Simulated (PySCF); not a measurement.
Run report: C₃H₉BF₂Si, NMR shielding calculation

C₃H₉BF₂Si, computed with GIAO PBE0/pcSseg-1 NMR shielding, non-relativistic, gas phase (PySCF 2.14.0).

The geometry comes from this level: GFN2-xTB. It belongs to a series of runs on one base structure; here: constitutional isomer. Figures and captions count atoms from 1; the log counts them from 0 in places.

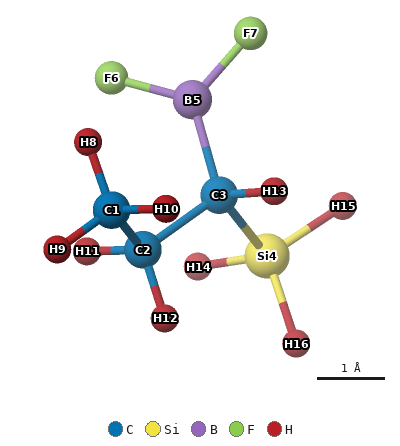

Fig. 1: The structure (ball-and-stick view, seen at a tilt; atoms are numbered from 1 in the order of the input). Bond lengths as drawn: B–C 1.55 Å, B–F 1.32 to 1.33 Å, C–C 1.53 Å, C–H 1.09 Å, C–Si 1.93 Å and H–Si 1.46 to 1.47 Å.

Input
```
{"job": {"kind": "nmr", "xc": "PBE0", "basis": "pcSseg-1"}, "charge": 0, "multiplicity": 1}
C      2.101221    -0.118194     0.412227
C      0.715795    -0.728224     0.226368
C     -0.272038     0.280249    -0.375816
Si    -1.932835    -0.593183    -0.812249
B     -0.613031     1.482209     0.549397
F     -0.613162     1.418326     1.871612
F     -1.034289     2.649764     0.084658
H      2.050102     0.743201     1.075072
H      2.782956    -0.846414     0.845812
H      2.507132     0.208359    -0.543426
H      0.340666    -1.063559     1.195124
H      0.796466    -1.604118    -0.422470
H      0.128557     0.645687    -1.326257
H     -2.538021    -1.150805     0.397894
H     -2.845080     0.355828    -1.447731
H     -1.582039    -1.670181    -1.741625
```

The first line tells a small driver script what to run in PySCF; the rest is the geometry in Å.

Hardware: 1 CPU thread, shared host.

Run as:
```bash
OMP_NUM_THREADS=1 python <driver script> task.json out
```

Log
```
coarse grid: 13720 points
cycle   1  E = -633.2285272625  dE =  5.069e-01  |g| = 6.664e-01  |ddm| = 3.395e+00
cycle   2  E = -633.1837518433  dE =  4.478e-02  |g| = 8.837e-01  |ddm| = 8.995e-01
cycle   3  E = -633.3087132207  dE = -1.250e-01  |g| = 4.863e-02  |ddm| = 5.000e-01
cycle   4  E = -633.3090245714  dE = -3.114e-04  |g| = 2.816e-02  |ddm| = 5.144e-02
cycle   5  E = -633.3092007028  dE = -1.761e-04  |g| = 4.377e-03  |ddm| = 2.501e-02
cycle   6  E = -633.3092050121  dE = -4.309e-06  |g| = 1.294e-03  |ddm| = 5.428e-03
final grid: 128320 points
cycle   7  E = -633.3586770343  dE = -5.980e-05  |g| = 7.564e-03  |ddm| = 2.583e-02
cycle   8  E = -633.3586695869  dE =  7.447e-06  |g| = 9.208e-03  |ddm| = 1.408e-02
cycle   9  E = -633.3586914842  dE = -2.190e-05  |g| = 5.952e-04  |ddm| = 8.030e-03
cycle  10  E = -633.3586915397  dE = -5.552e-08  |g| = 2.629e-04  |ddm| = 6.058e-04
cycle  11  E = -633.3586915505  dE = -1.078e-08  |g| = 5.718e-05  |ddm| = 1.645e-04
cycle  12  E = -633.3586915511  dE = -5.721e-10  |g| = 1.165e-05  |ddm| = 5.386e-05
```

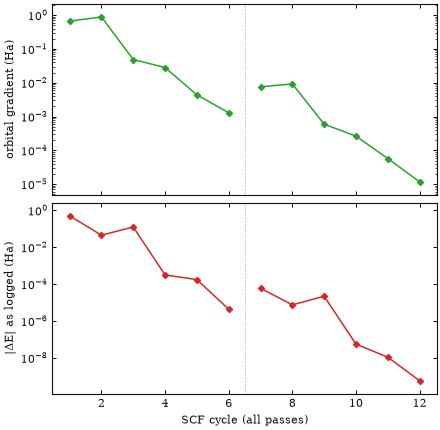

Fig. 2: Convergence of the self-consistent field: orbital gradient and size of the energy change against the SCF cycle. The dotted line marks the change from a coarse to the final integration grid. The first 6 cycles use a coarse grid, the final grid takes over at cycle 7, and the field converges after 12 cycles in all.

```
converged SCF energy = -633.3586915511

GIAO shielding tensors (ppm)
atom      isotropic    diamagn.    paramagn.     s11        s22        s33       span
  0 C      165.278     247.118     -81.840    148.513    159.705    187.617     39.104
  1 C      162.247     249.067     -86.820    152.704    159.026    175.012     22.309
  2 C      171.029     259.492     -88.463    158.772    164.944    189.370     30.598
  3 Si     413.614     880.307    -466.693    384.354    390.285    466.202     81.848
  4 B       70.854     194.843    -123.989     36.644     80.888     95.031     58.387
  5 F      252.358     470.495    -218.137     77.931    295.858    383.287    305.356
  6 F      237.682     467.564    -229.882     66.374    291.395    355.277    288.903
  7 H       30.740      30.313       0.427     26.250     30.440     35.530      9.280
  8 H       30.338      28.703       1.635     25.503     27.223     38.287     12.784
  9 H       30.731      30.261       0.471     26.848     28.773     36.573      9.726
 10 H       30.023      32.880      -2.856     26.064     29.250     34.757      8.693
 11 H       30.314      32.545      -2.231     24.455     30.398     36.091     11.636
 12 H       30.938      34.229      -3.292     27.272     29.713     35.828      8.556
 13 H       27.856      29.288      -1.432     24.431     26.315     32.821      8.389
 14 H       27.630      28.854      -1.224     23.874     25.744     33.271      9.397
 15 H       27.737      29.330      -1.592     24.214     25.912     33.087      8.873
```

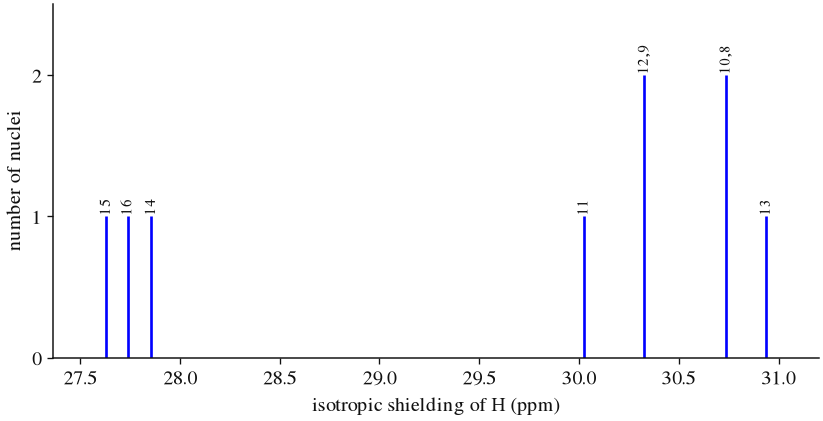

Fig. 3: Isotropic shieldings of the hydrogen nuclei in this fixed geometry, labelled by atom number; shielding grows to the right, so chemical shift grows to the left. The least shielded is H15 (27.6 ppm), the most shielded H13 (30.9 ppm).

Results in brief

| quantity | value |
| --- | --- |
| outcome | converged |
| total energy | −633.358692 hartree |
| HOMO | −8.71 eV |
| LUMO | 0.03 eV |
| dipole moment | 1.99 D |
| isotropic shielding, C | 162.2 to 171.0 ppm |
| isotropic shielding, Si | 413.6 ppm |
| isotropic shielding, B | 70.9 ppm |
| isotropic shielding, F | 237.7 to 252.4 ppm |
| isotropic shielding, H | 27.6 to 30.9 ppm |
| wall time | 21 s |
| peak memory | 0.76 GiB |

Hardware used: one thread of Arm Neoverse V2. The machine was shared with other jobs.
